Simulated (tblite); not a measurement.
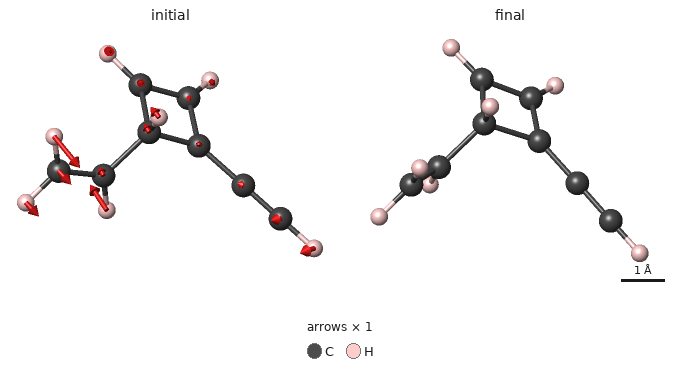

The structure of C8H7 (multiplicity 2) before (left) and after (right) a relaxation, at one scale. The red arrows give the displacements, at their true length.

The picture is a ball-and-stick view, seen at a tilt.

Computed with tblite 0.8.0, GFN2-xTB geometry optimisation, gas phase. 

### Summarise the run.

The atom that moves furthest after the best rigid fit is an H atom (1.05 Å). Largest moves by element: H 1.05 Å, C 0.47 Å. Near-neighbour distances that change, for instance: C–C 1.439 → 1.539 Å, C–C 1.496 → 1.414 Å, C–C 1.417 → 1.364 Å, C–C 1.183 → 1.213 Å. Among the angles between lasting bonds that change: C–C–C 132.2° → 137.2°, C–C–C 89.8° → 94.0°, C–C–C 120.5° → 124.3°. Among other motions, torsion angles change about C–C by about 40°. Over 87 geometry steps the energy falls by 0.442 eV.

The GFN2-xTB geometry optimisation behind this (15 atoms in its input) took 0.49 s of wall time on one thread of Arm Neoverse V1, with a peak memory of 0.18 GiB. The host was shared with other jobs.
